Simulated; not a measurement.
# Electrostatic potential of Sr/Pd(110)

A slab of Sr/Pd(110) between vacuum on both sides (PBEsol, 8 × 11 k-points in the plane). The curve is the electrostatic potential energy of an electron, averaged over planes parallel to the surface; zero is the Fermi level.

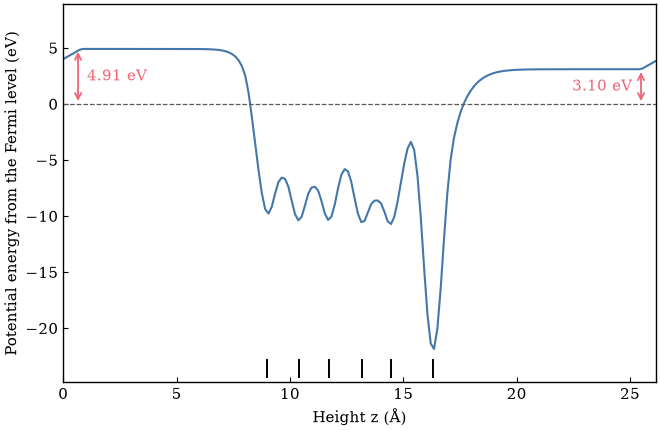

Away from the slab the potential is flat, and its height above the Fermi level is the work function: 3.10 eV on the upper face and 4.91 eV on the lower one. The difference of 1.81 eV is the step that the slab's dipole makes between its two sides. The kink at the cell's edge is the counter-step of the dipole correction. The ticks at the foot mark the six atomic layers, the adsorbate among them, 7.3 Å from the first to the last. There is one Sr atom to 10.7 Å² of surface. Sr sits on the upper face alone. The lower face is bare. Near the atoms the curve depends on how their cores are smoothed; only its flat parts count here. With so few layers the work function can still change by about a tenth of an eV as the slab grows.

Unless a measurement is named, the values are calculated.

Cost of the run (relaxation of atoms, PBEsol, SrPd5, 6 atoms, k-mesh 8×11×1, cutoff 420 eV): 2.3 min of wall time on 4 threads of Arm Neoverse V1, shared host.
